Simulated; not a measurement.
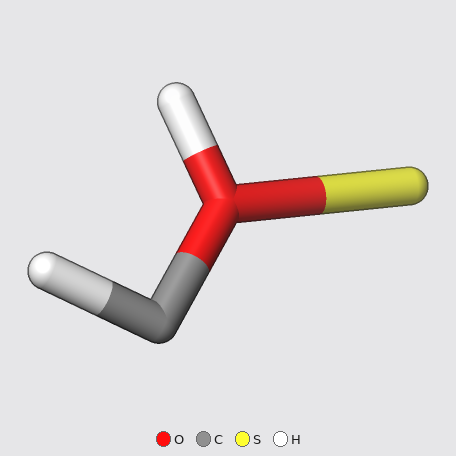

Computed geometry: PBE-D4/def2-SVP optimisation. No frequency run is at hand to confirm it as a minimum. Method: RKS PBE-D4/def2-SVP.

**What is the dipole moment?**

4.36 D.

The run behind this (5 atoms in its input) took 4.3 s (wall time) on 2 threads of AMD EPYC 7B13. The host was shared, so the time is rough. The program was a development build.
